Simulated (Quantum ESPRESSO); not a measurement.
# Bands of SnS₂ along high-symmetry lines

A single layer of SnS₂ with a hexagonal cell, 3.2 Å from its lowest to its highest nuclei, with a = 3.617 Å in the plane. These bands were taken from a PBE calculation with spin–orbit coupling by Quantum ESPRESSO (a plane-wave cutoff of 1143 eV). Dots are the computed points. Zero is the top of the valence band.

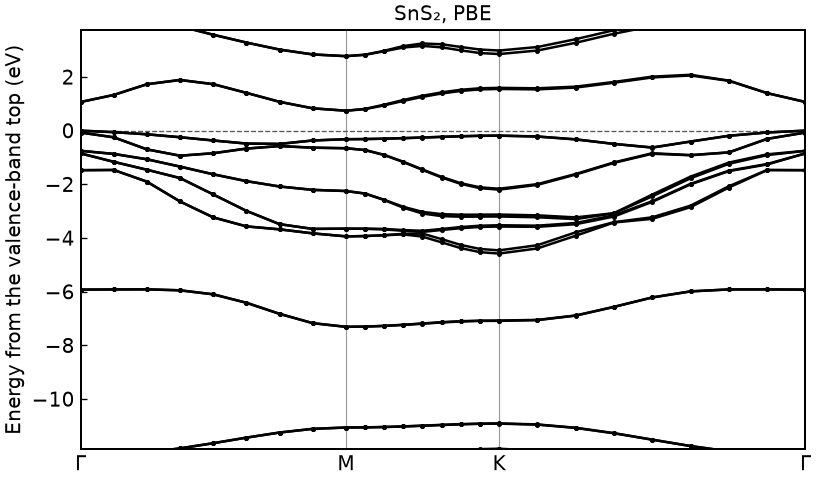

Along this path the valence-band top lies at Γ and the conduction-band bottom at M. That makes an indirect gap of 0.74 eV. Vertical transitions start at 1.06 eV, at M. PBE as a rule gives too small a gap, so the measured one is probably larger.

| point | highest filled (eV) | lowest empty (eV) | difference (eV) |
| --- | --- | --- | --- |
| Γ | 0.00 | 1.07 | 1.07 |
| M | −0.32 | 0.74 | 1.06 |
| K | −0.18 | 1.55 | 1.74 |

Wall times in the study that this comes from, which may hold more runs than are used here (Quantum ESPRESSO's pw.x, PBE, spin-orbit, SnS2, 3 atoms, cutoff 84 Ry), all on 4 MPI ranks of Arm Neoverse V2, shared host:

| run | k-mesh | wall time |
| --- | --- | --- |
| SCF | 12×12×1 | 2.2 min |
| bands at fixed density | – | 60 s |

Each time is that of one step. Some steps read the files of earlier runs, which need not all be listed here.

[This study's Quantum ESPRESSO runs used version 7.5.]
